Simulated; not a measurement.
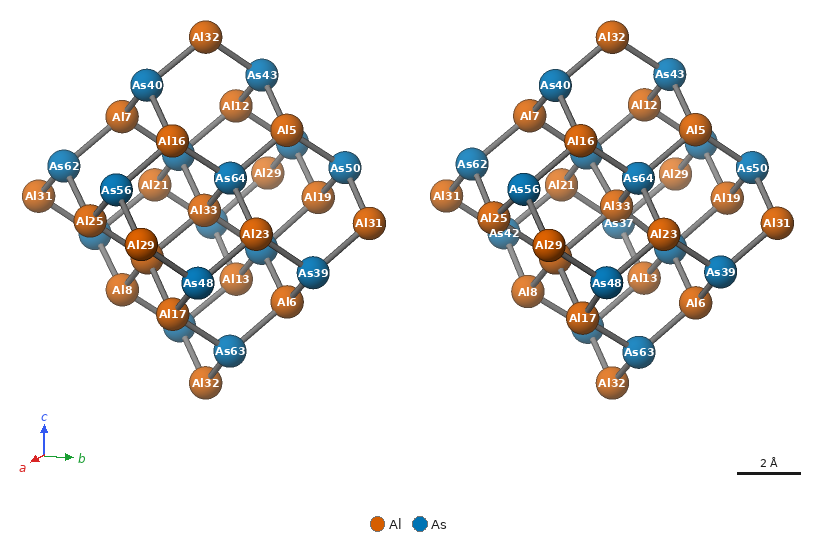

Two geometries of a defect cell of composition Al$_{33}$As$_{31}$ (cell charge +1), drawn at one scale. One is the start of a relaxation, the other its converged end. The picture is a ball-and-stick view of the atoms within 5.8 Å of the atom that moves most (axes of the cell of the calculation (origin shifted)), seen slightly off an axis.

The calculation used an electronic-structure code, DFT, PBEsol, PAW, plane waves. Set-up: plane-wave cutoff 420 eV; k-point mesh 1 × 1 × 1; mesh shifted by (0.25, 0.25, 0.25); collinear spin; atoms relaxed in a fixed cell; force threshold 0.03 eV/Å; at most 80 steps.

Q: Which of the two is the end point?

A: The right one is the relaxed one. The atom that moves furthest is an Al atom (0.20 Å along [−3 2 3]). By element the largest moves are Al 0.20 Å, As 0.07 Å. The cell doesn't change. Some distances before and after: Al–Al 2.423 → 2.625 Å, Al–Al 2.441 → 2.629 Å, Al–Al 2.490 → 2.663 Å, Al–Al 2.467 → 2.633 Å. Among the angles between lasting bonds that change: Al–Al–As 110.6° → 105.0°, Al–As–Al 110.3° → 105.0°, As–Al–As 108.5° → 113.2°. The energy falls by 0.823 eV per cell of the calculation in 4 geometry steps. Largest force component: 0.96 eV/Å at the start, 0.028 eV/Å at the end.

Limits of the set-up: the cell is charged, on a uniform background, and energies carry no finite-size correction.

The run behind this (64 atoms in its input, 3 SCF iterations) took 5.6 s on one NVIDIA GB200 GPU, with 8 threads of Arm Neoverse V2. The command was `dft run in.yaml --threads 8 --pin off --max-ram 118750MiB --runs-dir r --events-out ev --progress --plain --backend cuda --devices 0, --max-vram 170GiB`. The host was shared, so the time is rough. The program was a development build.
